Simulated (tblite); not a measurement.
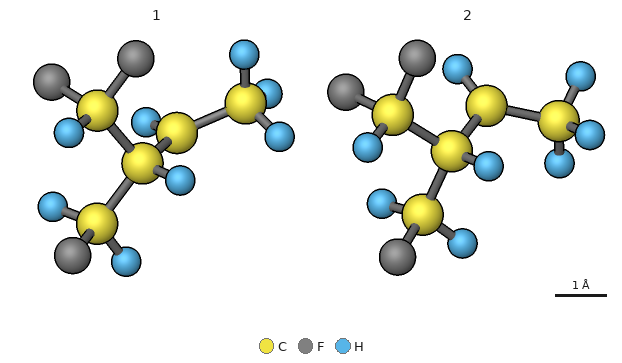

Two geometries of C₅H₈F₃ (multiplicity 2), drawn at one scale. One is the start of a relaxation, the other its converged end. A ball-and-stick model, seen at a tilt.

Method: GFN2-xTB geometry optimisation, gas phase in tblite 0.8.0. 

### Which of the two is the end point?

Structure 1 is the relaxed one. The largest move after the best rigid fit is that of an H atom, 1.41 Å. Largest moves by element: H 1.41 Å, F 0.66 Å, C 0.62 Å. Among the contacts that change: C–C 1.505 → 1.474 Å, C–F 1.370 → 1.353 Å, C–H 1.085 → 1.098 Å, C–C 1.521 → 1.532 Å. Bond angles that change, for instance: C–C–H 120.2° → 117.7°, H–C–H 108.8° → 106.5°, C–C–H 113.4° → 111.3°. Groups turn about C–C by about 75°, C–C by about 50°. The energy falls by 0.096 eV in 119 geometry steps. Cost: 1.4 s on 1 thread of AMD EPYC, on a shared host.
